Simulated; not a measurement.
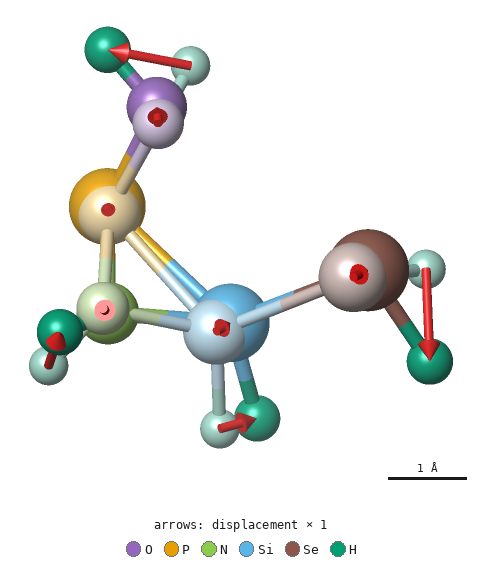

A relaxation of SiPNH4SeO. The starting structure is drawn faded, the final one solid; red arrows show the displacements, at their true length. The two geometries are superimposed by the best rigid fit.

The picture is a ball-and-stick view, seen face on.

The run was meant to prepare an end point of a later path (torsion) calculation, from a guessed geometry; whether the relaxed structure still is that end point isn't judged here.

All numbers below come from RKS PBE-D4/def2-mTZVP.

Input file:
```yaml
crystal:
  periodic: [false, false, false]
  atoms:
    - { symbol: O, position_ang: [0.3675, 1.905, -0.0994] }
    - { symbol: P, position_ang: [1.2316, 0.7077, 0.6852] }
    - { symbol: "N", position_ang: [1.276, -0.3396, -0.7934] }
    - { symbol: Si, position_ang: [-0.0573, -0.905, 0.0936] }
    - { symbol: Se, position_ang: [-2.0396, -0.228, -0.9584] }
    - { symbol: H, position_ang: [-0.0515, 2.5136, 0.6246] }
    - { symbol: H, position_ang: [2.088, -1.0415, -0.5998] }
    - { symbol: H, position_ang: [0.1057, -2.2525, 0.6298] }
    - { symbol: H, position_ang: [-2.8318, -0.406, 0.4008] }
basis:
  gaussian: { orbitals: def2-mTZVP }
hamiltonian:
  xc: pbe
  dispersion: d4
relax:
  f_tol: 0.015
  max_steps: 40
```

Launched with:
```bash
dft run input.yaml --threads 2 --pin off --max-ram 3072MiB --backend cpu --events-out ev --progress --plain --runs-dir out
```

### Which element moves most?

Hydrogen: up to 1.31 Å, against 0.39 Å for nitrogen.

### What did the optimiser do to the structure, and how much energy did it gain?

Over 23 accepted moves (28 points after the start) the energy falls by 0.913 eV. The largest force component goes from 3.3 to 0.0067 eV/Å. The line search rejected the trial steps at points 6, 10, 18, 21, 24 of the run, counted from 0. The largest move after the best rigid fit is that of H9, 1.31 Å. Largest moves by element: H 1.31 Å, N 0.39 Å, Se 0.38 Å, O 0.35 Å, Si 0.31 Å, P 0.18 Å. Among the contacts that change: P2–Si4 2.148 → 2.241 Å, Se5–H9 1.583 → 1.491 Å, N3–H7 1.091 → 1.020 Å, O1–H6 1.034 → 0.977 Å. Bond angles that change, for instance: Si4–N3–H7 106.1° → 145.8°, P2–N3–H7 104.2° → 130.9°, O1–P2–N3 92.5° → 104.9°. Among other motions, torsion angles change about O1–P2 by about 75°, Si4–Se5 by about 65°.

Run time: the PBE-D4/def2-mTZVP relaxation behind this (9 atoms in its input) took 91 s of wall time on 2 threads of Arm Neoverse V2, with a peak memory of 0.19 GiB. The host was shared, so the time is rough. The program was a development build.
